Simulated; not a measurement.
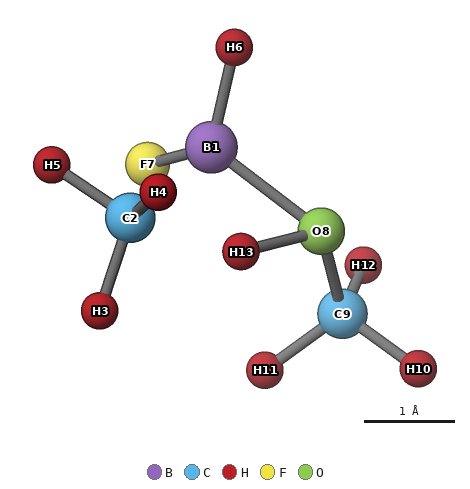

Fig. 1: The starting structure (ball-and-stick view, seen at a tilt; atoms are numbered from 1 in the order of the input). Bond lengths as drawn: B–F 1.35 Å, B–H 1.19 Å, B–O 1.54 Å, C–H 1.08 to 1.09 Å, C–O 1.42 Å and H–O 1.20 Å.

**Molecular dynamics, with input and output: C2H8BFO (part 1 of 4)**

- system: C2H8BFO
- method: RHF/6-31G*

It belongs to a series of runs on one base structure; here: dynamics from the highest image of the converged band. Figures and captions count atoms from 1; the log counts them from 0 in places.

### The input
```yaml
crystal:
  periodic: [false, false, false]
  atoms:
    - { symbol: B, position_ang: [0.029851, -0.292709, 0.135327] }
    - { symbol: C, position_ang: [-0.042632, -0.072502, 1.954406] }
    - { symbol: H, position_ang: [-0.791558, -0.527634, 2.602563] }
    - { symbol: H, position_ang: [0.908238, -0.036901, 2.474603] }
    - { symbol: H, position_ang: [-0.374322, 0.948766, 1.803864] }
    - { symbol: H, position_ang: [0.983314, 0.300931, -0.250112] }
    - { symbol: F, position_ang: [-1.179243, 0.018355, -0.38228] }
    - { symbol: O, position_ang: [0.246611, -1.81689, 0.16538] }
    - { symbol: C, position_ang: [-0.771549, -2.6872, -0.292413] }
    - { symbol: H, position_ang: [-0.448994, -3.698747, -0.093186] }
    - { symbol: H, position_ang: [-1.71067, -2.496495, 0.211646] }
    - { symbol: H, position_ang: [-0.908691, -2.550576, -1.355288] }
    - { symbol: H, position_ang: [0.098648, -1.266098, 1.223784] }
basis:
  gaussian: { orbitals: "6-31G*" }
hamiltonian:
  xc: hf
md:
  timestep: 0.5
  n_steps: 200
  ensemble: nve
  temperature: 300.0
  initial_velocities: maxwell_boltzmann
  seed: 3755
```

Machine: 1 thread of Arm Neoverse V1, 24 GiB of memory available, shared host.

Launch command:
```bash
dft run input.yaml --threads 1 --pin off --max-ram 2048MiB --backend cpu --events-out ev --progress --plain --runs-dir out
```

### Log
```
Engine: dft, aarch64-unknown-linux-gnu
Functional definition: HF
  exchange = exact_x
  correlation = 0
1042 factors; integrals over basis functions are off by at most 4.8e-4 eV
mean field evaluation 1: about -7598.6895 eV, gradient 3.4e1 eV
mean field evaluation 2: about -7598.7619 eV, gradient 3.4e1 eV
mean field evaluation 4: about -7601.3569 eV, gradient 3.7e0 eV
mean field evaluation 8: about -7601.3924 eV, gradient 1.2e-4 eV
mean field -7601.39240400 eV, -279.3460184383 hartree, gradient 1.7e-5 eV, S^2 0.000000; 0 other end points of the search recorded, 0 dependent functions left out
the calculation of the forces begins
reference -7601.39240400 eV, -279.3460184383 hartree; 21, 21 occupied and 70, 70 virtual orbitals, 1042 factors
md step     0: t =     0.00 fs  T =   300.0 K  F+E_penalty+E_count = -7601.39240400 eV  E_kin = 0.426558 eV  conserved = -7600.96584601 eV  (33 SCF iters)
these checks for a lower state are left out or cut short: starts, cluster_reference, orbital_swaps, neighbouring_geometries, increment
1042 factors; integrals over basis functions are off by at most 4.8e-4 eV
mean field evaluation 16: about -7601.3826 eV, gradient 8.4e-4 eV
mean field -7601.38258466 eV, -279.3456575841 hartree, gradient 1.6e-5 eV, S^2 0.000000; 0 other end points of the search recorded, 0 dependent functions left out
the calculation of the forces begins
reference -7601.38258466 eV, -279.3456575841 hartree; 21, 21 occupied and 70, 70 virtual orbitals, 1042 factors
md step     1: t =     0.50 fs  T =   293.2 K  F+E_penalty+E_count = -7601.38258466 eV  E_kin = 0.416912 eV  conserved = -7600.96567298 eV  (32 SCF iters)
[... from here on the SCF iterations and repeated set-up lines of each step are left out, up to the last step ...]
md step     2: t =     1.00 fs  T =   274.5 K  F+E_penalty+E_count = -7601.35560369 eV  E_kin = 0.390360 eV  conserved = -7600.96524410 eV  (32 SCF iters)
md step     3: t =     1.50 fs  T =   248.5 K  F+E_penalty+E_count = -7601.31809593 eV  E_kin = 0.353396 eV  conserved = -7600.96470041 eV  (32 SCF iters)
md step     4: t =     2.00 fs  T =   221.0 K  F+E_penalty+E_count = -7601.27850670 eV  E_kin = 0.314287 eV  conserved = -7600.96421975 eV  (33 SCF iters)
md step     5: t =     2.50 fs  T =   197.2 K  F+E_penalty+E_count = -7601.24434057 eV  E_kin = 0.280398 eV  conserved = -7600.96394237 eV  (33 SCF iters)
md step     6: t =     3.00 fs  T =   180.1 K  F+E_penalty+E_count = -7601.21999111 eV  E_kin = 0.256083 eV  conserved = -7600.96390853 eV  (34 SCF iters)
md step     7: t =     3.50 fs  T =   170.2 K  F+E_penalty+E_count = -7601.20609804 eV  E_kin = 0.242051 eV  conserved = -7600.96404666 eV  (33 SCF iters)
md step     8: t =     4.00 fs  T =   166.3 K  F+E_penalty+E_count = -7601.20060737 eV  E_kin = 0.236386 eV  conserved = -7600.96422138 eV  (32 SCF iters)
md step     9: t =     4.50 fs  T =   166.4 K  F+E_penalty+E_count = -7601.20084420 eV  E_kin = 0.236542 eV  conserved = -7600.96430201 eV  (32 SCF iters)
md step    10: t =     5.00 fs  T =   169.7 K  F+E_penalty+E_count = -7601.20556651 eV  E_kin = 0.241355 eV  conserved = -7600.96421140 eV  (32 SCF iters)
md step    11: t =     5.50 fs  T =   177.4 K  F+E_penalty+E_count = -7601.21622650 eV  E_kin = 0.252282 eV  conserved = -7600.96394442 eV  (32 SCF iters)
md step    12: t =     6.00 fs  T =   192.4 K  F+E_penalty+E_count = -7601.23711486 eV  E_kin = 0.273544 eV  conserved = -7600.96357127 eV  (32 SCF iters)
md step    13: t =     6.50 fs  T =   218.8 K  F+E_penalty+E_count = -7601.27432040 eV  E_kin = 0.311079 eV  conserved = -7600.96324128 eV  (32 SCF iters)
md step    14: t =     7.00 fs  T =   260.4 K  F+E_penalty+E_count = -7601.33348739 eV  E_kin = 0.370305 eV  conserved = -7600.96318197 eV  (32 SCF iters)
md step    15: t =     7.50 fs  T =   318.5 K  F+E_penalty+E_count = -7601.41648474 eV  E_kin = 0.452827 eV  conserved = -7600.96365817 eV  (31 SCF iters)
md step    16: t =     8.00 fs  T =   388.8 K  F+E_penalty+E_count = -7601.51771824 eV  E_kin = 0.552886 eV  conserved = -7600.96483185 eV  (31 SCF iters)
md step    17: t =     8.50 fs  T =   461.3 K  F+E_penalty+E_count = -7601.62229312 eV  E_kin = 0.655835 eV  conserved = -7600.96645831 eV  (31 SCF iters)
md step    18: t =     9.00 fs  T =   522.4 K  F+E_penalty+E_count = -7601.71035256 eV  E_kin = 0.742798 eV  conserved = -7600.96755412 eV  (31 SCF iters)
md step    19: t =     9.50 fs  T =   566.0 K  F+E_penalty+E_count = -7601.77145316 eV  E_kin = 0.804706 eV  conserved = -7600.96674696 eV  (31 SCF iters)
md step    20: t =    10.00 fs  T =   603.5 K  F+E_penalty+E_count = -7601.82216852 eV  E_kin = 0.858041 eV  conserved = -7600.96412801 eV  (33 SCF iters)
md step    21: t =    10.50 fs  T =   660.2 K  F+E_penalty+E_count = -7601.90133842 eV  E_kin = 0.938692 eV  conserved = -7600.96264618 eV  (31 SCF iters)
md step    22: t =    11.00 fs  T =   748.4 K  F+E_penalty+E_count = -7602.02892568 eV  E_kin = 1.064134 eV  conserved = -7600.96479167 eV  (31 SCF iters)
md step    23: t =    11.50 fs  T =   848.1 K  F+E_penalty+E_count = -7602.17447943 eV  E_kin = 1.205946 eV  conserved = -7600.96853382 eV  (31 SCF iters)
md step    24: t =    12.00 fs  T =   924.5 K  F+E_penalty+E_count = -7602.28484874 eV  E_kin = 1.314492 eV  conserved = -7600.97035721 eV  (31 SCF iters)
md step    25: t =    12.50 fs  T =   958.7 K  F+E_penalty+E_count = -7602.33268193 eV  E_kin = 1.363094 eV  conserved = -7600.96958794 eV  (31 SCF iters)
md step    26: t =    13.00 fs  T =   957.0 K  F+E_penalty+E_count = -7602.32834868 eV  E_kin = 1.360702 eV  conserved = -7600.96764649 eV  (31 SCF iters)
md step    27: t =    13.50 fs  T =   939.1 K  F+E_penalty+E_count = -7602.30112863 eV  E_kin = 1.335298 eV  conserved = -7600.96583064 eV  (31 SCF iters)
md step    28: t =    14.00 fs  T =   925.0 K  F+E_penalty+E_count = -7602.27978373 eV  E_kin = 1.315153 eV  conserved = -7600.96463101 eV  (31 SCF iters)
md step    29: t =    14.50 fs  T =   928.4 K  F+E_penalty+E_count = -7602.28414824 eV  E_kin = 1.320107 eV  conserved = -7600.96404163 eV  (31 SCF iters)
md step    30: t =    15.00 fs  T =   956.8 K  F+E_penalty+E_count = -7602.32436694 eV  E_kin = 1.360418 eV  conserved = -7600.96394868 eV  (31 SCF iters)
md step    31: t =    15.50 fs  T =  1011.3 K  F+E_penalty+E_count = -7602.40219039 eV  E_kin = 1.437866 eV  conserved = -7600.96432427 eV  (31 SCF iters)
md step    32: t =    16.00 fs  T =  1087.4 K  F+E_penalty+E_count = -7602.51130870 eV  E_kin = 1.546062 eV  conserved = -7600.96524650 eV  (31 SCF iters)
md step    33: t =    16.50 fs  T =  1174.2 K  F+E_penalty+E_count = -7602.63638716 eV  E_kin = 1.669615 eV  conserved = -7600.96677254 eV  (31 SCF iters)
md step    34: t =    17.00 fs  T =  1254.8 K  F+E_penalty+E_count = -7602.75280088 eV  E_kin = 1.784157 eV  conserved = -7600.96864343 eV  (31 SCF iters)
md step    35: t =    17.50 fs  T =  1309.3 K  F+E_penalty+E_count = -7602.83151755 eV  E_kin = 1.861619 eV  conserved = -7600.96989823 eV  (31 SCF iters)
md step    36: t =    18.00 fs  T =  1325.8 K  F+E_penalty+E_count = -7602.85410989 eV  E_kin = 1.885092 eV  conserved = -7600.96901802 eV  (31 SCF iters)
md step    37: t =    18.50 fs  T =  1313.9 K  F+E_penalty+E_count = -7602.83389591 eV  E_kin = 1.868224 eV  conserved = -7600.96567165 eV  (31 SCF iters)
md step    38: t =    19.00 fs  T =  1304.6 K  F+E_penalty+E_count = -7602.81772501 eV  E_kin = 1.854889 eV  conserved = -7600.96283587 eV  (30 SCF iters)
md step    39: t =    19.50 fs  T =  1321.8 K  F+E_penalty+E_count = -7602.84361705 eV  E_kin = 1.879448 eV  conserved = -7600.96416919 eV  (31 SCF iters)
md step    40: t =    20.00 fs  T =  1353.5 K  F+E_penalty+E_count = -7602.89288254 eV  E_kin = 1.924475 eV  conserved = -7600.96840770 eV  (31 SCF iters)
md step    41: t =    20.50 fs  T =  1361.4 K  F+E_penalty+E_count = -7602.90692384 eV  E_kin = 1.935759 eV  conserved = -7600.97116482 eV  (31 SCF iters)
md step    42: t =    21.00 fs  T =  1319.2 K  F+E_penalty+E_count = -7602.84639784 eV  E_kin = 1.875694 eV  conserved = -7600.97070374 eV  (33 SCF iters)
md step    43: t =    21.50 fs  T =  1230.5 K  F+E_penalty+E_count = -7602.71788190 eV  E_kin = 1.749578 eV  conserved = -7600.96830363 eV  (31 SCF iters)
md step    44: t =    22.00 fs  T =  1119.7 K  F+E_penalty+E_count = -7602.55781106 eV  E_kin = 1.592111 eV  conserved = -7600.96569973 eV  (32 SCF iters)
md step    45: t =    22.50 fs  T =  1015.0 K  F+E_penalty+E_count = -7602.40699260 eV  E_kin = 1.443145 eV  conserved = -7600.96384760 eV  (33 SCF iters)
md step    46: t =    23.00 fs  T =   937.0 K  F+E_penalty+E_count = -7602.29523016 eV  E_kin = 1.332247 eV  conserved = -7600.96298312 eV  (32 SCF iters)
md step    47: t =    23.50 fs  T =   895.8 K  F+E_penalty+E_count = -7602.23675872 eV  E_kin = 1.273760 eV  conserved = -7600.96299844 eV  (32 SCF iters)
md step    48: t =    24.00 fs  T =   891.5 K  F+E_penalty+E_count = -7602.23134516 eV  E_kin = 1.267611 eV  conserved = -7600.96373384 eV  (32 SCF iters)
md step    49: t =    24.50 fs  T =   915.4 K  F+E_penalty+E_count = -7602.26666706 eV  E_kin = 1.301568 eV  conserved = -7600.96509912 eV  (32 SCF iters)
md step    50: t =    25.00 fs  T =   951.7 K  F+E_penalty+E_count = -7602.32011581 eV  E_kin = 1.353131 eV  conserved = -7600.96698498 eV  (32 SCF iters)
md step    51: t =    25.50 fs  T =   979.3 K  F+E_penalty+E_count = -7602.36140243 eV  E_kin = 1.392467 eV  conserved = -7600.96893516 eV  (31 SCF iters)
md step    52: t =    26.00 fs  T =   978.3 K  F+E_penalty+E_count = -7602.36074858 eV  E_kin = 1.391014 eV  conserved = -7600.96973413 eV  (31 SCF iters)
md step    53: t =    26.50 fs  T =   942.4 K  F+E_penalty+E_count = -7602.30771831 eV  E_kin = 1.340000 eV  conserved = -7600.96771874 eV  (31 SCF iters)
md step    54: t =    27.00 fs  T =   893.8 K  F+E_penalty+E_count = -7602.23379398 eV  E_kin = 1.270794 eV  conserved = -7600.96299966 eV  (31 SCF iters)
md step    55: t =    27.50 fs  T =   877.2 K  F+E_penalty+E_count = -7602.20681712 eV  E_kin = 1.247221 eV  conserved = -7600.95959576 eV  (30 SCF iters)
md step    56: t =    28.00 fs  T =   923.0 K  F+E_penalty+E_count = -7602.27382116 eV  E_kin = 1.312332 eV  conserved = -7600.96148958 eV  (31 SCF iters)
md step    57: t =    28.50 fs  T =  1014.0 K  F+E_penalty+E_count = -7602.40836130 eV  E_kin = 1.441770 eV  conserved = -7600.96659097 eV  (31 SCF iters)
md step    58: t =    29.00 fs  T =  1102.6 K  F+E_penalty+E_count = -7602.53785318 eV  E_kin = 1.567779 eV  conserved = -7600.97007395 eV  (31 SCF iters)
md step    59: t =    29.50 fs  T =  1153.0 K  F+E_penalty+E_count = -7602.60984114 eV  E_kin = 1.639434 eV  conserved = -7600.97040713 eV  (31 SCF iters)
md step    60: t =    30.00 fs  T =  1159.4 K  F+E_penalty+E_count = -7602.61733347 eV  E_kin = 1.648476 eV  conserved = -7600.96885719 eV  (31 SCF iters)
md step    61: t =    30.50 fs  T =  1136.8 K  F+E_penalty+E_count = -7602.58324914 eV  E_kin = 1.616406 eV  conserved = -7600.96684336 eV  (31 SCF iters)
md step    62: t =    31.00 fs  T =  1107.2 K  F+E_penalty+E_count = -7602.53931163 eV  E_kin = 1.574225 eV  conserved = -7600.96508687 eV  (32 SCF iters)
md step    63: t =    31.50 fs  T =  1090.2 K  F+E_penalty+E_count = -7602.51396138 eV  E_kin = 1.550080 eV  conserved = -7600.96388131 eV  (33 SCF iters)
md step    64: t =    32.00 fs  T =  1099.6 K  F+E_penalty+E_count = -7602.52686959 eV  E_kin = 1.563465 eV  conserved = -7600.96340436 eV  (32 SCF iters)
md step    65: t =    32.50 fs  T =  1140.7 K  F+E_penalty+E_count = -7602.58571899 eV  E_kin = 1.621915 eV  conserved = -7600.96380399 eV  (32 SCF iters)
md step    66: t =    33.00 fs  T =  1208.8 K  F+E_penalty+E_count = -7602.68385075 eV  E_kin = 1.718713 eV  conserved = -7600.96513766 eV  (33 SCF iters)
md step    67: t =    33.50 fs  T =  1288.7 K  F+E_penalty+E_count = -7602.79963457 eV  E_kin = 1.832401 eV  conserved = -7600.96723327 eV  (32 SCF iters)
md step    68: t =    34.00 fs  T =  1357.5 K  F+E_penalty+E_count = -7602.89968489 eV  E_kin = 1.930212 eV  conserved = -7600.96947259 eV  (32 SCF iters)
md step    69: t =    34.50 fs  T =  1391.4 K  F+E_penalty+E_count = -7602.94901504 eV  E_kin = 1.978390 eV  conserved = -7600.97062498 eV  (32 SCF iters)
md step    70: t =    35.00 fs  T =  1378.7 K  F+E_penalty+E_count = -7602.92969107 eV  E_kin = 1.960343 eV  conserved = -7600.96934851 eV  (31 SCF iters)
md step    71: t =    35.50 fs  T =  1331.6 K  F+E_penalty+E_count = -7602.85925696 eV  E_kin = 1.893311 eV  conserved = -7600.96594599 eV  (32 SCF iters)
md step    72: t =    36.00 fs  T =  1280.9 K  F+E_penalty+E_count = -7602.78463107 eV  E_kin = 1.821203 eV  conserved = -7600.96342839 eV  (31 SCF iters)
md step    73: t =    36.50 fs  T =  1249.3 K  F+E_penalty+E_count = -7602.74066734 eV  E_kin = 1.776349 eV  conserved = -7600.96431882 eV  (31 SCF iters)
md step    74: t =    37.00 fs  T =  1230.6 K  F+E_penalty+E_count = -7602.71677630 eV  E_kin = 1.749755 eV  conserved = -7600.96702146 eV  (31 SCF iters)
md step    75: t =    37.50 fs  T =  1201.6 K  F+E_penalty+E_count = -7602.67695911 eV  E_kin = 1.708516 eV  conserved = -7600.96844341 eV  (31 SCF iters)
md step    76: t =    38.00 fs  T =  1148.9 K  F+E_penalty+E_count = -7602.60139833 eV  E_kin = 1.633577 eV  conserved = -7600.96782177 eV  (31 SCF iters)
md step    77: t =    38.50 fs  T =  1078.1 K  F+E_penalty+E_count = -7602.49909907 eV  E_kin = 1.532843 eV  conserved = -7600.96625611 eV  (31 SCF iters)
md step    78: t =    39.00 fs  T =  1005.0 K  F+E_penalty+E_count = -7602.39375751 eV  E_kin = 1.428920 eV  conserved = -7600.96483754 eV  (33 SCF iters)
md step    79: t =    39.50 fs  T =   945.1 K  F+E_penalty+E_count = -7602.30773713 eV  E_kin = 1.343749 eV  conserved = -7600.96398768 eV  (33 SCF iters)
md step    80: t =    40.00 fs  T =   908.2 K  F+E_penalty+E_count = -7602.25500743 eV  E_kin = 1.291329 eV  conserved = -7600.96367844 eV  (33 SCF iters)
md step    81: t =    40.50 fs  T =   898.2 K  F+E_penalty+E_count = -7602.24088440 eV  E_kin = 1.277101 eV  conserved = -7600.96378296 eV  (33 SCF iters)
md step    82: t =    41.00 fs  T =   913.8 K  F+E_penalty+E_count = -7602.26361699 eV  E_kin = 1.299336 eV  conserved = -7600.96428133 eV  (33 SCF iters)
md step    83: t =    41.50 fs  T =   949.1 K  F+E_penalty+E_count = -7602.31473186 eV  E_kin = 1.349458 eV  conserved = -7600.96527384 eV  (33 SCF iters)
md step    84: t =    42.00 fs  T =   992.5 K  F+E_penalty+E_count = -7602.37797938 eV  E_kin = 1.411199 eV  conserved = -7600.96678055 eV  (34 SCF iters)
md step    85: t =    42.50 fs  T =  1028.0 K  F+E_penalty+E_count = -7602.42995638 eV  E_kin = 1.461612 eV  conserved = -7600.96834407 eV  (31 SCF iters)
md step    86: t =    43.00 fs  T =  1040.4 K  F+E_penalty+E_count = -7602.44804390 eV  E_kin = 1.479304 eV  conserved = -7600.96873976 eV  (32 SCF iters)
md step    87: t =    43.50 fs  T =  1028.1 K  F+E_penalty+E_count = -7602.42855934 eV  E_kin = 1.461836 eV  conserved = -7600.96672370 eV  (32 SCF iters)
md step    88: t =    44.00 fs  T =  1012.1 K  F+E_penalty+E_count = -7602.40238305 eV  E_kin = 1.439081 eV  conserved = -7600.96330184 eV  (31 SCF iters)
md step    89: t =    44.50 fs  T =  1023.6 K  F+E_penalty+E_count = -7602.41765074 eV  E_kin = 1.455414 eV  conserved = -7600.96223641 eV  (31 SCF iters)
md step    90: t =    45.00 fs  T =  1071.1 K  F+E_penalty+E_count = -7602.48812514 eV  E_kin = 1.522903 eV  conserved = -7600.96522243 eV  (32 SCF iters)
md step    91: t =    45.50 fs  T =  1127.0 K  F+E_penalty+E_count = -7602.57146259 eV  E_kin = 1.602439 eV  conserved = -7600.96902375 eV  (31 SCF iters)
md step    92: t =    46.00 fs  T =  1155.0 K  F+E_penalty+E_count = -7602.61248795 eV  E_kin = 1.642210 eV  conserved = -7600.97027772 eV  (31 SCF iters)
md step    93: t =    46.50 fs  T =  1140.7 K  F+E_penalty+E_count = -7602.59092964 eV  E_kin = 1.621980 eV  conserved = -7600.96895003 eV  (32 SCF iters)
md step    94: t =    47.00 fs  T =  1096.0 K  F+E_penalty+E_count = -7602.52502079 eV  E_kin = 1.558369 eV  conserved = -7600.96665138 eV  (33 SCF iters)
md step    95: t =    47.50 fs  T =  1044.2 K  F+E_penalty+E_count = -7602.44934966 eV  E_kin = 1.484720 eV  conserved = -7600.96462986 eV  (32 SCF iters)
md step    96: t =    48.00 fs  T =  1007.3 K  F+E_penalty+E_count = -7602.39557262 eV  E_kin = 1.432183 eV  conserved = -7600.96338980 eV  (33 SCF iters)
md step    97: t =    48.50 fs  T =   999.1 K  F+E_penalty+E_count = -7602.38360345 eV  E_kin = 1.420584 eV  conserved = -7600.96301968 eV  (33 SCF iters)
md step    98: t =    49.00 fs  T =  1024.0 K  F+E_penalty+E_count = -7602.41944740 eV  E_kin = 1.455952 eV  conserved = -7600.96349587 eV  (34 SCF iters)
md step    99: t =    49.50 fs  T =  1076.4 K  F+E_penalty+E_count = -7602.49528599 eV  E_kin = 1.530481 eV  conserved = -7600.96480526 eV  (33 SCF iters)
md step   100: t =    50.00 fs  T =  1141.5 K  F+E_penalty+E_count = -7602.58994139 eV  E_kin = 1.623049 eV  conserved = -7600.96689247 eV  (34 SCF iters)
md step   101: t =    50.50 fs  T =  1196.5 K  F+E_penalty+E_count = -7602.67061365 eV  E_kin = 1.701220 eV  conserved = -7600.96939407 eV  (32 SCF iters)
md step   102: t =    51.00 fs  T =  1215.9 K  F+E_penalty+E_count = -7602.69996620 eV  E_kin = 1.728794 eV  conserved = -7600.97117222 eV  (32 SCF iters)
md step   103: t =    51.50 fs  T =  1184.7 K  F+E_penalty+E_count = -7602.65474559 eV  E_kin = 1.684495 eV  conserved = -7600.97025088 eV  (32 SCF iters)
md step   104: t =    52.00 fs  T =  1117.1 K  F+E_penalty+E_count = -7602.55405702 eV  E_kin = 1.588322 eV  conserved = -7600.96573519 eV  (31 SCF iters)
md step   105: t =    52.50 fs  T =  1059.3 K  F+E_penalty+E_count = -7602.46726615 eV  E_kin = 1.506151 eV  conserved = -7600.96111524 eV  (32 SCF iters)
md step   106: t =    53.00 fs  T =  1054.3 K  F+E_penalty+E_count = -7602.46087119 eV  E_kin = 1.499055 eV  conserved = -7600.96181599 eV  (33 SCF iters)
```

The run behind this (13 atoms in its input) took 6.2 min of wall time on one thread of Arm Neoverse V1. The machine was shared with other jobs. The program was a development build.
